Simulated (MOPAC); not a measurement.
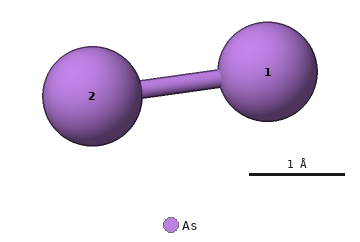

Fig. 1: The structure as given in the input (ball-and-stick view, seen at an oblique angle; atoms are numbered from 1 in the order of the input). Bond lengths as drawn: As–As 1.89 Å.

# Run report: As₂, frequency calculation

- system: As₂
- method: PM3, closed shell (MOPAC 23.2.5)

The geometry was optimised with PM3.

The input (job.mop):
```
FORCE THERMO(298,398,100) SINGLET PM3 THREADS=1 AUX(PRECISION=6)
frequencies of As2

As    -0.008110 1    -0.002082 1     0.100865 1
As    -0.005334 1     0.007956 1     1.992081 1
```

Machine: 1 thread of Arm Neoverse N1, 98 GiB of memory available, shared host.

Launch command:
```bash
mopac job.mop
```

What the program printed:
```
MOPAC v23.2.5
PM3 CALCULATION RESULTS

 *  PM3        - The PM3 Hamiltonian to be used
 *  SINGLET    - SPIN STATE DEFINED AS A SINGLET
 *  FORCE      - FORCE CALCULATION SPECIFIED
 *  THREADS=1  - MULTI-THREADING NOT USED
 *  AUX        - OUTPUT AUXILIARY INFORMATION
 *  THERMO     - THERMODYNAMIC QUANTITIES TO BE CALCULATED
FORCE THERMO(298,398,100) SINGLET PM3 THREADS=1 AUX(PRECISION=6)
 frequencies of As2

   ATOM   CHEMICAL          X               Y               Z
  NUMBER   SYMBOL      (ANGSTROMS)     (ANGSTROMS)     (ANGSTROMS)

     1      As         -0.00811000  *  -0.00208200  *   0.10086500  *
     2      As         -0.00533400  *   0.00795600  *   1.99208100  *

          CARTESIAN COORDINATES

    NO.       ATOM           X           Y           Z

     1        As         -0.0081     -0.0021      0.1009
     2        As         -0.0053      0.0080      1.9921

           Empirical Formula: As2  =     2 atoms

      MOLECULAR POINT GROUP   :   D*h

 SINGLET STATE CALCULATION

      RHF CALCULATION, NO. OF DOUBLY OCCUPIED LEVELS = 5

          HEAT OF FORMATION =      45.646380 KCALS/MOLE

          CARTESIAN COORDINATE DERIVATIVES

   NUMBER  ATOM         X            Y            Z

     1      As      0.000080     0.000000     0.000000
     2      As     -0.000080     0.000000     0.000000

 DIPOLE           X         Y         Z       TOTAL
 POINT-CHG.    -0.000     0.000     0.000     0.000
 HYBRID        -0.000    -0.000     0.000     0.000
 SUM           -0.000    -0.000     0.000     0.000

          GRADIENT NORM =   0.00011

          MOLECULAR WEIGHT =  149.84

          ROTATIONAL CONSTANTS IN CM(-1)

          A =    0.00000000   B =    0.12581256   C =    0.12581256

           PRINCIPAL MOMENTS OF INERTIA IN UNITS OF 10**(-40)*GRAM-CM**2

          A =        0.0000   B =      222.4957   C =      222.4957

          ORIENTATION OF MOLECULE IN FORCE CALCULATION

    NO.       ATOM         X         Y         Z

     1         As      -0.9456    0.0000    0.0000
     2         As       0.9456    0.0000    0.0000

    FIRST DERIVATIVES WILL BE USED IN THE CALCULATION OF SECOND DERIVATIVES

          ESTIMATED TIME TO COMPLETE CALCULATION =        0.09 SECONDS

    FOR POINT-GROUP D*h  THERE ARE 120 UNIQUE SYMMETRY FUNCTIONS.

 STEP:   1 TIME =     0.00 SECS, INTEGRAL =      0.00 TIME LEFT: 172799.99
 STEP:   2 TIME =     0.00 SECS, INTEGRAL =      0.00 TIME LEFT: 172799.99
 STEP:   3 TIME =     0.01 SECS, INTEGRAL =      0.01 TIME LEFT: 172799.98
 STEP:   4                       INTEGRAL =      0.01 TIME LEFT: 172799.98
 STEP:   5                       INTEGRAL =      0.01 TIME LEFT: 172799.98
 STEP:   6                       INTEGRAL =      0.01 TIME LEFT: 172799.98

(To convert to Hartree/Bohr^2, multiply by (10^(-21) x N x a0^2)/(4.184 x 627.51) =  0.0642)

           FORCE MATRIX IN MILLIDYNES/ANGSTROM

                 As  1      As  2
 ------------------------------
    As    1   3.164572
    As    2   3.164572   3.164572

          HEAT OF FORMATION =      45.646380 KCALS/MOLE

          ZERO POINT ENERGY       0.541 KCAL/MOL

           NORMAL COORDINATE ANALYSIS (Total motion = 1 Angstrom)

   Root No.       1

                 1 Sig

                 378.7

           1    0.5000
           2   -0.0000
           3   -0.0000
           4   -0.5000
           5    0.0000
           6    0.0000

           MASS-WEIGHTED COORDINATE ANALYSIS (NORMAL COORDINATES)

   Root No.       1

                 1 Sig

                 378.7

           1    0.7071
           2   -0.0000
           3   -0.0000
           4   -0.7071
           5    0.0000
           6    0.0000

          DESCRIPTION OF VIBRATIONS

 VIBRATION          1    1Sig        ATOM PAIR     ENERGY CONTRIBUTION    RADIAL
 FREQUENCY           378.66         As1 -- As2        +100.0% (100.0%)    100.0%
 TRANSITION DIPOLE   0.0000
 TRAVEL (Ang.)       0.0689
 REDUCED MASS       37.4608
 EFFECTIVE MASS     74.9216
 FORCE CONSTANT      3.1646

      SYMMETRY NUMBER FOR POINT-GROUP D*h =  2

          SYSTEM IS A GROUND STATE

 frequencies of As2

          MOLECULE IS LINEAR

          THERE ARE  1 GENUINE VIBRATIONS IN THIS SYSTEM
          THIS THERMODYNAMICS CALCULATION IS LIMITED TO
          MOLECULES WHICH HAVE NO INTERNAL ROTATIONS

                    CALCULATED THERMODYNAMIC PROPERTIES
                                          *
   TEMP. (K)   PARTITION FUNCTION   H.O.F.    ENTHALPY  HEAT CAPACITY ENTROPY
                                   KCAL/MOL   CAL/MOLE    CAL/K/MOL  CAL/K/MOL

 298.00  VIB.     0.1191D+01                   207.2968     1.5152     1.0438
         ROT.     0.8231D+03                   592.1869     1.9872    15.3275
         INT.     0.9807D+03                   799.4837     3.5024    16.3713
         TRA.     0.1773D+28                  1480.4672     4.9680    40.9213
         TOT.                       45.646    2279.9509     8.4705    57.2926

 298.00  VIB.     0.1191D+01                   207.2968     1.5152     1.0438
         ROT.     0.8231D+03                   592.1869     1.9872    15.3275
         INT.     0.9807D+03                   799.4837     3.5024    16.3713
         TRA.     0.1773D+28                  1480.4672     4.9680    40.9213
         TOT.                       45.646    2279.9509     8.4705    57.2926

 398.00  VIB.     0.1341D+01                   369.3963     1.7040     1.5115
         ROT.     0.1099D+04                   790.9073     1.9872    15.9025
         INT.     0.1474D+04                  1160.3036     3.6912    17.4141
         TRA.     0.2737D+28                  1977.2682     4.9680    42.3588
         TOT.                       46.504    3137.5719     8.6592    59.7729

   *: NOTE: HEATS OF FORMATION ARE RELATIVE TO THE
            ELEMENTS IN THEIR STANDARD STATE AT 298K
              (=  Standard Enthalpy of Formation).

            Hvib:  Zero-point energy is not included.
                   frequencies of less than zero cm-1 are not included.
            Hrot = (3/2)RT
            Htra = (3/2)RT + pV = (5/2)RT

            Heat capacity is Cp, not Cv

           FORCE CONSTANT IN CARTESIAN COORDINATES (Millidynes/A)

    ATOM   CHEMICAL       X               Y               Z
   NUMBER   SYMBOL  FORCE CONSTANT  FORCE CONSTANT  FORCE CONSTANT

      1      As        3.164571        0.001607        0.001607
      2      As        3.164571        0.001607        0.001607

 *                    *
 * JOB ENDED NORMALLY *
 *                    *

 TOTAL JOB TIME:             0.02 SECONDS

 == MOPAC DONE ==
```

Results in brief:

```json
{"quantity": "outcome", "value": "converged"}
{"quantity": "heat of formation", "value": "45.65 kcal/mol"}
{"quantity": "basis functions", "value": "8"}
{"quantity": "zero-point energy", "value": "0.000863 hartree"}
{"quantity": "wavenumbers, lowest and highest", "value": "379 cm⁻¹"}
{"quantity": "peak memory", "value": "0.072 GiB"}
```

Notes:

MOPAC's energies along a path are heats of formation.
